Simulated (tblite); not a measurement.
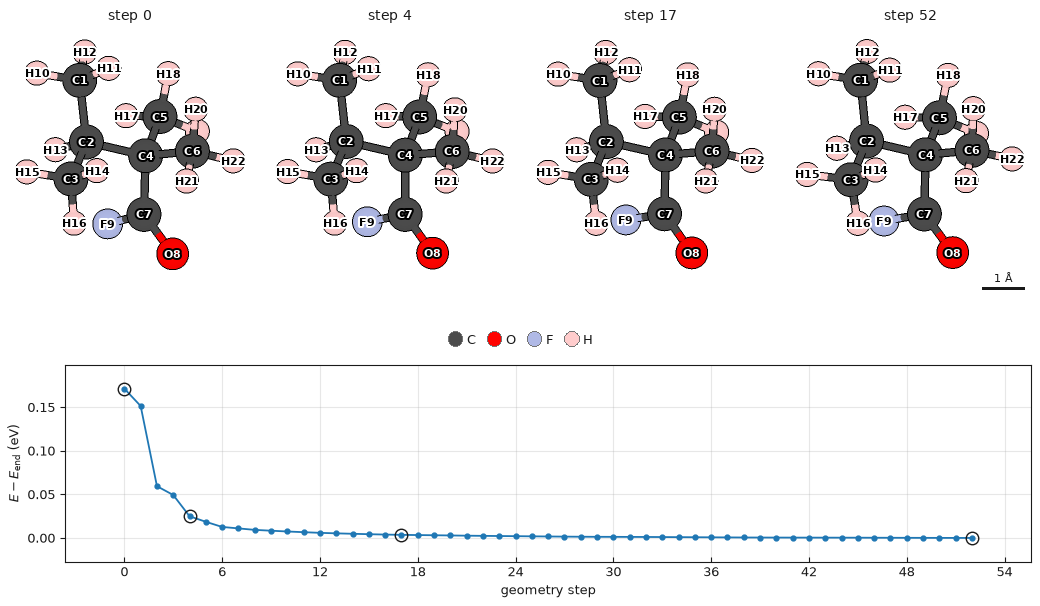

Frames of a relaxation of C$_{7}$H$_{13}$FO, marked on the history of the run. The picture is a ball-and-stick view, seen from a free direction.

Level of theory: GFN2-xTB geometry optimisation, gas phase in tblite 0.8.0. 

Question: Describe the path.

Answer: After 52 geometry steps the energy has fallen by 0.171 eV. The atom that moves furthest after the best rigid fit is the F atom (0.16 Å). Largest moves by element: F 0.16 Å, H 0.10 Å, C 0.08 Å, O 0.03 Å. Some distances before and after: C–O 1.220 → 1.180 Å, C–F 1.341 → 1.371 Å, C–H 1.109 → 1.088 Å, C–C 1.557 → 1.538 Å. Among the angles between lasting bonds that change: C–C–F 117.2° → 111.4°, C–C–O 126.3° → 130.4°, H–C–H 105.9° → 108.1°. From step 0 to 4: C and F atoms move most (0.05 Å), energy −0.146 eV. From step 4 to 17: the F atom moves most (0.07 Å), energy −0.021 eV. From step 17 to 52: F and H atoms move most (0.08 Å), energy −0.004 eV.

```csv
step,"E − E(0), eV"
0,0.0000
1,-0.0199
2,-0.1119
3,-0.1221
4,-0.1464
5,-0.1528
6,-0.1587
7,-0.1604
8,-0.1621
9,-0.1630
10,-0.1639
12,-0.1655
14,-0.1665
17,-0.1678
19,-0.1682
21,-0.1687
23,-0.1691
25,-0.1695
28,-0.1699
30,-0.1701
32,-0.1702
34,-0.1704
37,-0.1707
39,-0.1709
41,-0.1709
43,-0.1710
45,-0.1710
48,-0.1712
50,-0.1713
52,-0.1713
```
